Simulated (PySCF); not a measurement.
**Frequency calculation, with input and output: CH₄AlN**

CH₄AlN, computed with RKS PBE0-D4/def2-TZVP, density fitting (PySCF 2.14.0).

The geometry comes from this level: PBE0-D4/def2-TZVP.

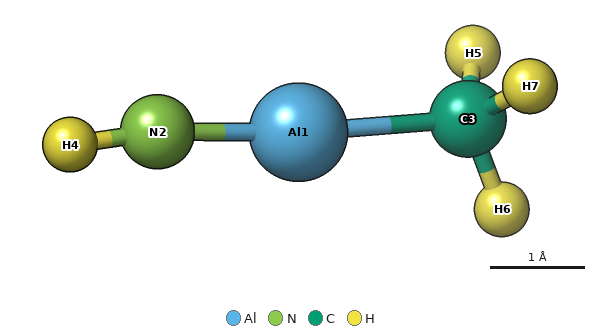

**Figure 1.** The input geometry (ball-and-stick view, seen at a tilt; atoms are numbered from 1 in the order of the input). Sticks mark near contacts. Bond lengths as drawn: Al–C 1.93 Å, Al–N 1.61 Å, C–H 1.09 Å and H–N 1.00 Å.

**Results in brief**

- outcome: converged
- total energy: −9183.1217 eV
- hardware: 4 threads of Intel Xeon @ 2.50GHz, 180 GiB of memory available, shared host
- wall time: 3.5 min (CPU time 8.7 min)
- peak memory: 1.6 GiB

**Input**
```python
import json, numpy as np
from pyscf import gto, scf, dft, mp, cc
EV, BOHR = 27.211386245988, 0.529177210903
mol = gto.M(atom="""
Al -0.410999 -1.367753 -0.695415
N -0.285926 -2.534830 0.413406
C -0.510241 0.126625 -1.915790
H -0.257154 -3.344371 0.994541
H -1.216962 0.872848 -1.547622
H -0.840052 -0.202414 -2.902765
H 0.468107 0.599773 -2.019599
""", basis="def2-tzvp", charge=0, spin=0, max_memory=8670, verbose=0)
def mean_field(mol, dm=None):
    mf = dft.RKS(mol, xc="pbe0").density_fit()
    mf.conv_tol = 1e-9; mf.grids.level = 4
    mf.kernel(dm0=dm)
    if not mf.converged: mf = mf.newton().run(mf.mo_coeff, mf.mo_occ)
    assert mf.converged
    return mf
def d4(mol):
    from pyscf.dispersion.dftd4 import DFTD4Dispersion
    real = gto.M(atom=[(mol.atom_pure_symbol(i), mol.atom_coord(i)) for i in range(7)], unit='B', charge=mol.charge, spin=None, basis='def2-svp', verbose=0)
    r = DFTD4Dispersion(real, xc="pbe0", atm=True).get_dispersion(grad=True); return r["energy"], r["gradient"]
def energy_and_gradient(mol, dm=None):
    mf = mean_field(mol, dm); e, g = d4(mol)
    return mf, (mf.e_tot + e) * EV, (mf.nuc_grad_method().kernel()[:7] + g) * EV / BOHR
out = {}
from pyscf.hessian import thermo
mf = mean_field(mol); n = mol.natm; h = mf.Hessian().kernel(); x0 = mol.atom_coords()
for i in range(n):
    for a in range(3):
        g = []
        for s in (1, -1):
            x = x0.copy(); x[i, a] += s * 0.005; g.append(d4(mol.set_geom_(x, unit='B', inplace=False))[1])
        h[i, :, a, :] += (g[0] - g[1]) / 0.01
for i in range(n): h[i, i] -= h[i].sum(0)  # translational sum rule: the analytic Hessian lacks the grid's response
w = thermo.harmonic_analysis(mol, h, imaginary_freq=False)['freq_wavenumber']; r = w[w > 0] * 1.239842e-4; T = [298.15, 498.15, 698.15, 898.15]
print("Vibrations: " + " ".join(f"{a:.2f}" for a in w) + f" cm⁻¹, zero-point energy {r.sum() / 2:.6f} eV")
A = [r.sum() / 2 + 8.617333e-5 * t * np.log(1 - np.exp(-r / 8.617333e-5 / t)).sum() for t in T]
out.update(energy=(mf.e_tot + d4(mol)[0]) * EV, converged=True, hessian=(h.transpose(0, 2, 1, 3).reshape(3 * n, -1) * EV / BOHR**2).round(5).tolist(), temperatures=T, free_energy=A)
out['s2'] = mf.spin_square()[0]; out['nelec'] = mol.nelec
print(f"Total energy {out['energy']:.6f} eV, <S^2> {out['s2']:.4f}")
json.dump(out, open("out.json", "w"), default=float)
```

Run as:
```bash
OMP_NUM_THREADS=4 python run.py
```

**What the program printed**
```
Vibrations: 25.15 39.74 333.57 337.80 607.72 706.22 709.39 1178.35 1222.66 1439.97 1440.75 3060.28 3150.22 3151.73 3802.56 cm⁻¹, zero-point energy 1.314610 eV
Total energy -9183.121718 eV, <S^2> 0.0000
```

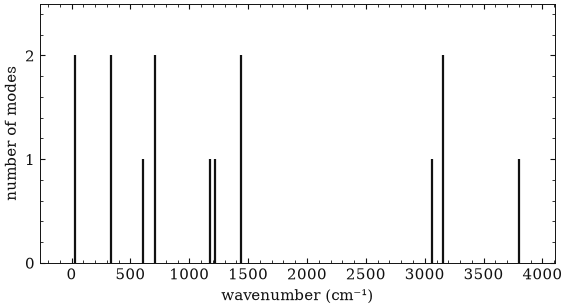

**Figure 2.** Harmonic vibrational wavenumbers from the force constants; neighbouring modes closer than 17 cm⁻¹ are counted in one stick. 15 modes from 25 to 3803 cm⁻¹, none imaginary.
